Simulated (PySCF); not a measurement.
## Geometry relaxation of BSi$_{2}$H$_{6}$Br

- system: BSi$_{2}$H$_{6}$Br
- method: PBE0-D3(BJ)/def2-SVP geometry optimisation, gas phase (PySCF 2.14.0)

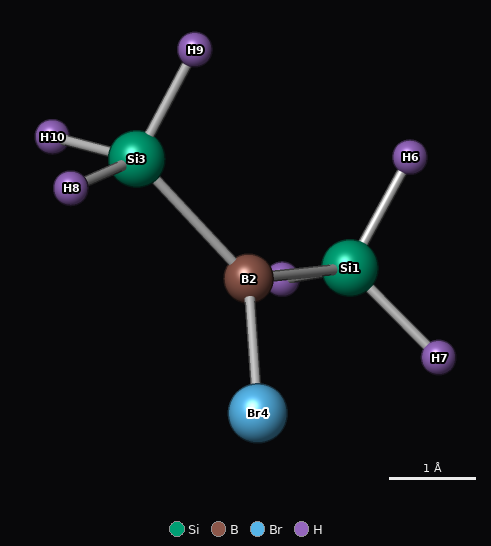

The starting structure (ball-and-stick view, seen at a tilt; atoms are numbered from 1 in the order of the input). Bond lengths as drawn: B–Br 1.89 Å, B–Si 1.98 Å and H–Si 1.47 Å.

Input file
```
{"job": {"xc": "PBE0", "basis": "def2-SVP", "d3": "d3bj", "grid": 2, "kind": "geom"}, "charge": 0, "multiplicity": 1}
Si    -1.750768    -0.163916     0.195113
B      0.000564     0.679187    -0.206973
Si     1.754118    -0.237275    -0.055659
Br    -0.007851     2.473998    -0.799052
H     -2.089584    -1.159620    -0.832753
H     -1.744195    -0.862809     1.487019
H     -2.871207     0.785564     0.236991
H      2.901571     0.600677    -0.429373
H      1.999138    -0.688796     1.321720
H      1.808213    -1.427010    -0.917034
```

The first line tells a small driver script what to run in PySCF; the rest is the geometry in Å.

Command:
```bash
OMP_NUM_THREADS=1 python <driver script> task.json out
```

Log
```
step   0  E = -3180.50032733  max force = 0.010660
step   1  E = -3180.50358147  max force = 0.002261
step   2  E = -3180.50365172  max force = 0.000601
step   3  E = -3180.50366471  max force = 0.000177
optimisation converged
```

Trajectory as extended XYZ (Å, eV, eV/Å), 4 frames, from step=0 to step=3
```
10
Properties=species:S:1:pos:R:3:forces:R:3 step=0 energy=-86545.82214
Si   -1.7508   -0.1639    0.1951   -0.2899   0.0298   0.0784
B     0.0006    0.6792   -0.2070   -0.0036   0.1960  -0.0686
Si    1.7541   -0.2373   -0.0557    0.3059   0.0083  -0.0207
Br   -0.0078    2.4740   -0.7991   -0.0030   0.3312  -0.1154
H    -2.0896   -1.1596   -0.8327    0.0073  -0.4025  -0.4219
H    -1.7442   -0.8628    1.4870    0.1298  -0.3078   0.4902
H    -2.8712    0.7856    0.2370   -0.3235   0.4296  -0.0128
H     2.9016    0.6007   -0.4294    0.3320   0.3917  -0.1604
H     1.9991   -0.6888    1.3217   -0.0409  -0.1927   0.5481
H     1.8082   -1.4270   -0.9170   -0.1141  -0.4837  -0.3169
10
Properties=species:S:1:pos:R:3:forces:R:3 step=1 energy=-86545.91069
Si   -1.7843   -0.1694    0.2123    0.1142  -0.0159  -0.0234
B    -0.0040    0.7034   -0.2137    0.0005  -0.0190   0.0099
Si    1.7806   -0.2452   -0.0512   -0.1163  -0.0092   0.0183
Br   -0.0169    2.5028   -0.8410   -0.0016   0.0112  -0.0089
H    -2.0541   -1.1891   -0.8575   -0.0161   0.0363   0.0348
H    -1.7042   -0.9006    1.5191   -0.0245   0.0178  -0.0277
H    -2.9095    0.8146    0.2524   -0.0052  -0.0358   0.0082
H     2.9333    0.6240   -0.4403    0.0056  -0.0356   0.0091
H     1.9559   -0.7083    1.3658    0.0201   0.0157  -0.0408
H     1.7576   -1.4683   -0.9214    0.0233   0.0343   0.0206
10
Properties=species:S:1:pos:R:3:forces:R:3 step=2 energy=-86545.91261
Si   -1.7717   -0.1694    0.2110    0.0309   0.0165  -0.0089
B    -0.0040    0.7179   -0.2178    0.0007   0.0113  -0.0046
Si    1.7682   -0.2444   -0.0495   -0.0307   0.0193   0.0016
Br   -0.0174    2.5170   -0.8480   -0.0007  -0.0309   0.0072
H    -2.0416   -1.1866   -0.8575   -0.0065   0.0026  -0.0028
H    -1.6867   -0.9028    1.5141   -0.0029   0.0000   0.0016
H    -2.9090    0.7985    0.2591   -0.0171  -0.0099   0.0066
H     2.9332    0.6070   -0.4369    0.0176  -0.0119   0.0004
H     1.9420   -0.7056    1.3659    0.0056   0.0033   0.0014
H     1.7414   -1.4675   -0.9156    0.0031  -0.0002  -0.0025
10
Properties=species:S:1:pos:R:3:forces:R:3 step=3 energy=-86545.91296
Si   -1.7678   -0.1681    0.2101   -0.0046   0.0078   0.0012
B    -0.0040    0.7236   -0.2197    0.0009  -0.0003  -0.0009
Si    1.7644   -0.2425   -0.0487    0.0053   0.0091   0.0005
Br   -0.0178    2.5200   -0.8518   -0.0007  -0.0016  -0.0024
H    -2.0382   -1.1828   -0.8603   -0.0007  -0.0025  -0.0081
H    -1.6784   -0.9053    1.5105    0.0029  -0.0038   0.0045
H    -2.9133    0.7903    0.2653   -0.0037  -0.0011   0.0029
H     2.9381    0.5972   -0.4369    0.0041  -0.0025  -0.0012
H     1.9375   -0.7008    1.3674   -0.0004   0.0007   0.0074
H     1.7338   -1.4677   -0.9114   -0.0030  -0.0057  -0.0039
```

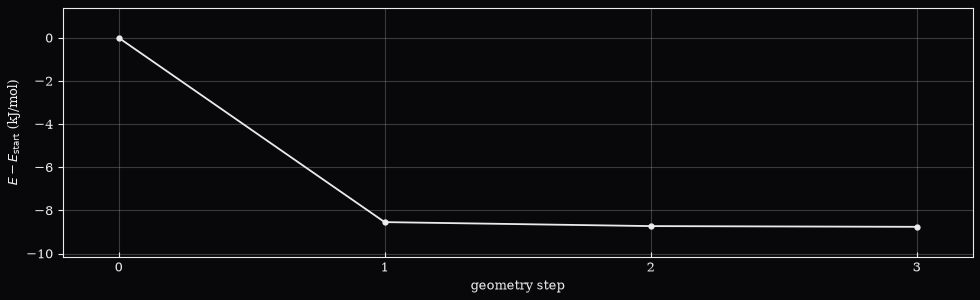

Progress of the relaxation, step by step (steps are counted from 0).

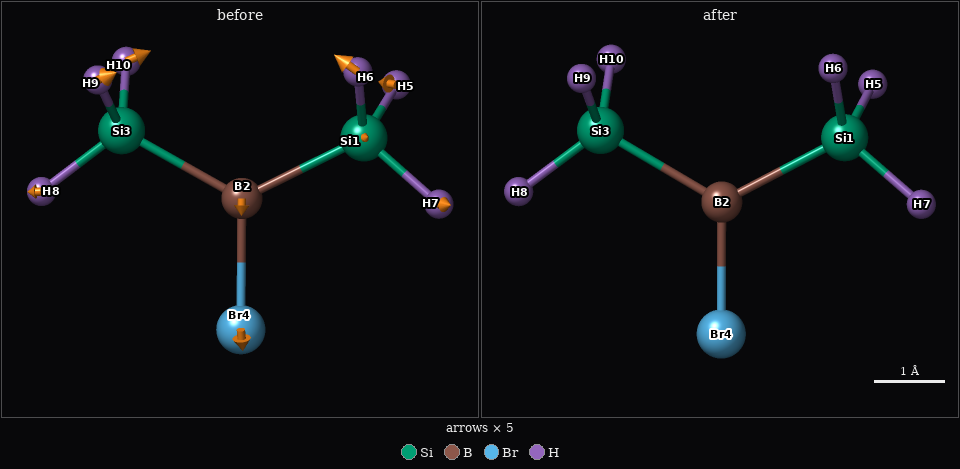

Before (left) and after (right) the relaxation, at one scale (ball-and-stick view, seen at a tilt). The orange arrows give the displacements, magnified 5 times. H6 moves most after the best rigid fit: 0.084 Å. Largest moves by element: H 0.084 Å, Br 0.069 Å, B 0.050 Å, Si 0.017 Å. Distances before and after: B2–Si3 1.984 → 2.022 Å, Si1–H5 1.471 → 1.499 Å, Si1–H7 1.469 → 1.495 Å, B2–Br4 1.890 → 1.904 Å. Among the angles that change: B2–Si1–H5 110.4° → 107.7°, H6–Si1–H7 106.6° → 109.2°, H5–Si1–H7 106.4° → 108.8°. The energy falls by 8.76 kJ/mol in 3 geometry steps. The largest force component goes from 0.55 to 0.0091 eV/Å. (Atoms are counted from 1 in the order of the input.)

Summary

- outcome: converged
- total energy: −3180.503665 hartree
- dipole moment: 0.04 D
- point group: C1
- hardware: 1 CPU thread, shared host
- wall time: 26 s
- peak memory: 0.55 GiB

Hardware used: one thread of Arm Neoverse V1. The machine was shared with other jobs.
